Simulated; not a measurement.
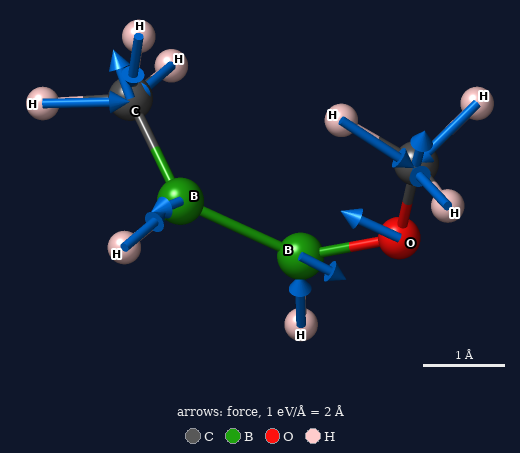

Starting geometry of C2H8B2O with the computed forces as blue arrows. Style: ball-and-stick. Shown at a tilt.

The start comes from PBE-D4/def2-SVP.

Computed with RKS PBE0-D4/def2-TZVP.

The input:
```yaml
crystal:
  periodic: [false, false, false]
  atoms:
    - {symbol: C, position_ang: [-0.823406, -0.756907, 1.743765]}
    - {symbol: B, position_ang: [-0.150415, 0.484571, 1.058515]}
    - {symbol: B, position_ang: [1.229395, 0.453831, 0.079468]}
    - {symbol: O, position_ang: [1.344404, 0.312433, -1.267846]}
    - {symbol: C, position_ang: [0.216164, 0.153691, -2.113507]}
    - {symbol: H, position_ang: [-0.264070, -1.712020, 1.711933]}
    - {symbol: H, position_ang: [-1.753089, -0.907869, 1.136623]}
    - {symbol: H, position_ang: [-1.192371, -0.566063, 2.773256]}
    - {symbol: H, position_ang: [-0.653185, 1.577213, 1.308544]}
    - {symbol: H, position_ang: [2.313735, 0.594477, 0.647374]}
    - {symbol: H, position_ang: [-0.736992, 0.113959, -1.538770]}
    - {symbol: H, position_ang: [0.322840, -0.784496, -2.696966]}
    - {symbol: H, position_ang: [0.167390, 1.002381, -2.827691]}
basis:
  gaussian: {orbitals: def2-TZVP}
hamiltonian: {xc: pbe0, dispersion: d4}
relax: {f_tol: 0.005, max_steps: 150}
```

Run as
```bash
dft run in.yaml --threads 4 --pin off --events-out ev --progress --plain --max-ram 10444MiB
```

Is this structure relaxed? If not, where do the atoms go?

It isn't relaxed: the largest force vector, on H atoms, is 0.58 eV/Å. The final displacements have little in common with the starting forces (cosine between the two patterns 0.27). H12 moves most after the best rigid fit: 0.14 Å. By element the largest moves are H 0.14 Å, C 0.05 Å, B 0.03 Å, O 0.02 Å. Near-neighbour distances that change, for instance: B2–H9 1.228 → 1.207 Å, C1–H7 1.121 → 1.102 Å, C5–H11 1.114 → 1.096 Å, C1–H6 1.107 → 1.091 Å. Bond angles that change, for instance: B2–C1–H7 103.0° → 105.1°. The energy falls by 1.13 kcal/mol in 12 accepted moves (14 points after the start). The largest force component goes from 0.51 to 0.0034 eV/Å. The line search rejected the trial steps at points 4, 7 of the run, counted from 0. The run took 44 s on 4 threads of Arm Neoverse V1, on a shared host.
